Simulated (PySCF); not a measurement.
**C2H5NSi: geometry relaxation**

- system: C2H5NSi, SMILES C[SiH2]C#N
- method: PBE0-D3(BJ)/def2-SVP geometry optimisation, gas phase (PySCF 2.14.0)

It belongs to a series of runs on one base structure; here: H on Si replaced by CN.

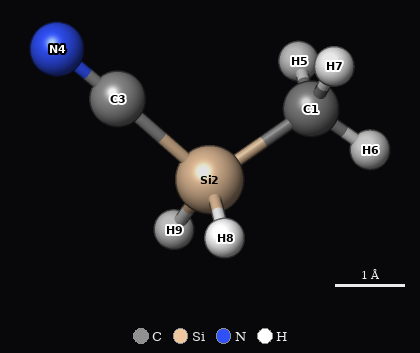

Fig. 1: The input geometry (ball-and-stick view, seen at a tilt; atoms are numbered from 1 in the order of the input). Bond lengths as drawn: C–H 1.09 to 1.11 Å, C–N 1.19 Å, C–Si 1.86 Å and H–Si 1.47 to 1.48 Å.

The input
```
{"job": {"xc": "PBE0", "basis": "def2-SVP", "d3": "d3bj", "grid": 1, "shake": 0.01, "kind": "geom"}, "charge": 0, "multiplicity": 1}
C     -1.189520     0.338090    -0.002620
Si     0.348360    -0.709830    -0.058900
C      1.794590     0.450530     0.085460
N      2.741500     1.166170     0.182860
H     -1.285400     0.913850     0.913700
H     -2.105520    -0.246920    -0.094790
H     -1.217000     1.080830    -0.821880
H      0.530410    -1.395470    -1.341300
H      0.440390    -1.614390     1.103750
```

The first line tells a small driver script what to run in PySCF; the rest is the geometry in Å.

Launch command:
```bash
OMP_NUM_THREADS=1 python <driver script> task.json out
```

Log
```
step   0  E = -422.98465561  max force = 0.059356
step   1  E = -422.98682589  max force = 0.008618
step   2  E = -422.98770353  max force = 0.002980
step   3  E = -422.98803816  max force = 0.002155
step   4  E = -422.98813271  max force = 0.001818
step   5  E = -422.98819488  max force = 0.000878
step   6  E = -422.98820483  max force = 0.000221
optimisation converged
```

Trajectory as extended XYZ (Å, eV, eV/Å), 7 frames, from step=0 to step=6
```
9
Properties=species:S:1:pos:R:3:forces:R:3 step=0 energy=-11509.99874
C    -1.1895    0.3381   -0.0026   -0.2340   0.3617  -0.5809
Si    0.3484   -0.7098   -0.0589   -0.1109   0.6048   0.2685
C     1.7946    0.4505    0.0855    3.0522   2.1175   0.3236
N     2.7415    1.1662    0.1829   -2.8562  -2.0885  -0.2943
H    -1.2854    0.9139    0.9137    0.1699   0.1443   0.5390
H    -2.1055   -0.2469   -0.0948   -0.2235  -0.3676  -0.0450
H    -1.2170    1.0808   -0.8219    0.1740  -0.1897   0.0162
H     0.5304   -1.3955   -1.3413    0.0013  -0.3206  -0.3366
H     0.4404   -1.6144    1.1038    0.0272  -0.2619   0.1095
9
Properties=species:S:1:pos:R:3:forces:R:3 step=1 energy=-11510.05780
C    -1.1492    0.3327   -0.0054   -0.3431   0.1325  -0.1827
Si    0.3658   -0.7569   -0.0580   -0.0350   0.4432   0.1306
C     1.7714    0.4583    0.0901    0.0038   0.0543   0.0091
N     2.5143    1.3436    0.1862    0.1270  -0.0648  -0.0029
H    -1.2089    0.9088    0.9267    0.1292  -0.0289   0.1603
H    -2.0863   -0.2330   -0.0977   -0.0282  -0.1575  -0.0068
H    -1.1361    1.0674   -0.8272    0.1122  -0.0884  -0.0196
H     0.5345   -1.4590   -1.3489    0.0089  -0.1575  -0.1083
H     0.4522   -1.6791    1.1004    0.0252  -0.1327   0.0203
9
Properties=species:S:1:pos:R:3:forces:R:3 step=2 energy=-11510.08168
C    -1.1776    0.3356   -0.0081   -0.1532   0.0634  -0.0302
Si    0.3616   -0.7216   -0.0540    0.0518   0.1193   0.0234
C     1.7987    0.4634    0.0915   -0.1175   0.0729   0.0064
N     2.5828    1.3130    0.1853    0.0856  -0.0936  -0.0097
H    -1.2313    0.9023    0.9339    0.0337  -0.0296   0.0104
H    -2.0972   -0.2639   -0.0996    0.0664  -0.0466   0.0075
H    -1.1642    1.0622   -0.8355    0.0274  -0.0229   0.0003
H     0.5301   -1.4461   -1.3435   -0.0004  -0.0338   0.0109
H     0.4549   -1.6622    1.0963    0.0062  -0.0290  -0.0189
9
Properties=species:S:1:pos:R:3:forces:R:3 step=3 energy=-11510.09079
C    -1.2003    0.3408   -0.0092    0.0526   0.0116   0.0299
Si    0.3579   -0.6887   -0.0511    0.0582  -0.0816  -0.0241
C     1.8158    0.4676    0.0906   -0.1108   0.0917   0.0067
N     2.6484    1.2701    0.1800    0.0573  -0.0661  -0.0082
H    -1.2570    0.8985    0.9382   -0.0302   0.0003  -0.0295
H    -2.0934   -0.2962   -0.0986    0.0151   0.0007   0.0029
H    -1.1965    1.0617   -0.8402   -0.0286   0.0101   0.0077
H     0.5263   -1.4295   -1.3340   -0.0043   0.0182   0.0148
H     0.4565   -1.6414    1.0906   -0.0093   0.0151  -0.0002
9
Properties=species:S:1:pos:R:3:forces:R:3 step=4 energy=-11510.09336
C    -1.2073    0.3428   -0.0084    0.0810  -0.0132   0.0254
Si    0.3580   -0.6766   -0.0506    0.0297  -0.0935  -0.0209
C     1.8206    0.4717    0.0891   -0.0670   0.0757   0.0046
N     2.6801    1.2457    0.1751    0.0342  -0.0427  -0.0045
H    -1.2724    0.8986    0.9391   -0.0285   0.0063  -0.0181
H    -2.0884   -0.3104   -0.0967   -0.0093   0.0116  -0.0003
H    -1.2149    1.0626   -0.8400   -0.0279   0.0106   0.0020
H     0.5256   -1.4209   -1.3315   -0.0042   0.0242   0.0072
H     0.4566   -1.6307    1.0901   -0.0080   0.0210   0.0045
9
Properties=species:S:1:pos:R:3:forces:R:3 step=5 energy=-11510.09505
C    -1.2108    0.3431   -0.0068    0.0392  -0.0209   0.0059
Si    0.3590   -0.6689   -0.0506   -0.0022  -0.0452  -0.0051
C     1.8224    0.4777    0.0870   -0.0174   0.0313  -0.0003
N     2.7079    1.2220    0.1694    0.0120  -0.0117   0.0010
H    -1.2866    0.8990    0.9393   -0.0078   0.0051   0.0002
H    -2.0845   -0.3205   -0.0940   -0.0152   0.0129  -0.0009
H    -1.2321    1.0623   -0.8386   -0.0085   0.0036  -0.0032
H     0.5253   -1.4118   -1.3315   -0.0002   0.0132  -0.0024
H     0.4570   -1.6201    1.0921    0.0000   0.0116   0.0048
9
Properties=species:S:1:pos:R:3:forces:R:3 step=6 energy=-11510.09532
C    -1.2106    0.3421   -0.0062    0.0027  -0.0111  -0.0011
Si    0.3592   -0.6693   -0.0509   -0.0054  -0.0114   0.0011
C     1.8210    0.4798    0.0863   -0.0023   0.0112  -0.0020
N     2.7130    1.2165    0.1682    0.0025  -0.0040   0.0019
H    -1.2881    0.8992    0.9391    0.0025   0.0019   0.0024
H    -2.0858   -0.3199   -0.0928   -0.0060   0.0071   0.0003
H    -1.2346    1.0614   -0.8381    0.0020   0.0000  -0.0018
H     0.5255   -1.4093   -1.3330    0.0015   0.0035  -0.0027
H     0.4582   -1.6178    1.0936    0.0026   0.0027   0.0019
```

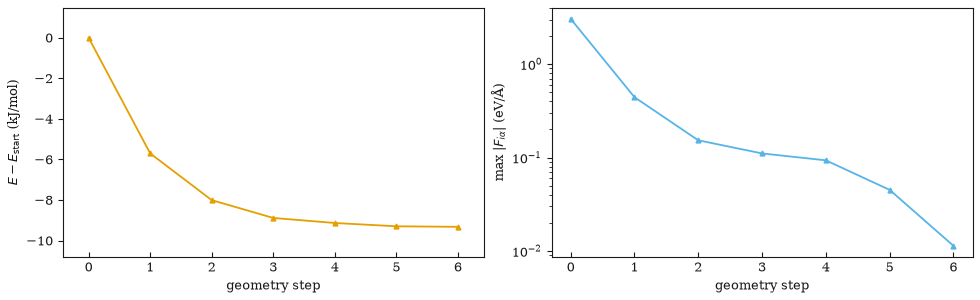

Fig. 2: Progress of the relaxation, step by step (steps are counted from 0).

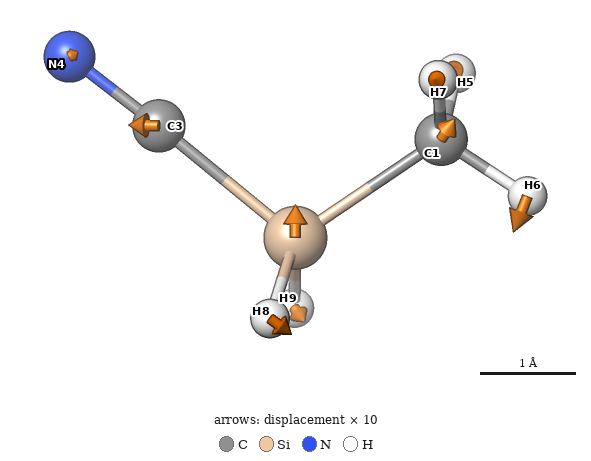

Fig. 3: The starting structure with the displacements as orange arrows, magnified 10 times (ball-and-stick view, seen on its broad side). The two geometries are laid on each other by the best rigid fit. The largest move after the best rigid fit is that of H6, 0.042 Å. Largest moves by element: H 0.042 Å, Si 0.036 Å, C 0.035 Å, N 0.012 Å. Distances before and after: C3–N4 1.191 → 1.160 Å, Si2–H8 1.466 → 1.490 Å, Si2–H9 1.476 → 1.490 Å, C1–H5 1.086 → 1.100 Å. Among the angles that change: H8–Si2–H9 113.3° → 109.7°, H5–C1–H7 105.5° → 108.5°, Si2–C1–H6 112.9° → 109.9°. After 6 geometry steps the energy has fallen by 9.32 kJ/mol. Largest force component: 3.1 eV/Å at the start, 0.011 eV/Å at the end. (Atoms are counted from 1 in the order of the input.)

Key numbers

| quantity | value |
| --- | --- |
| outcome | converged |
| total energy | −422.988205 hartree |
| dipole moment | 3.82 D |
| point group | Cs |
| hardware | 1 CPU thread, shared host |
| wall time | 16 s |
| peak memory | 0.36 GiB |

Hardware: one thread of Arm Neoverse V1. The machine was shared with other jobs.
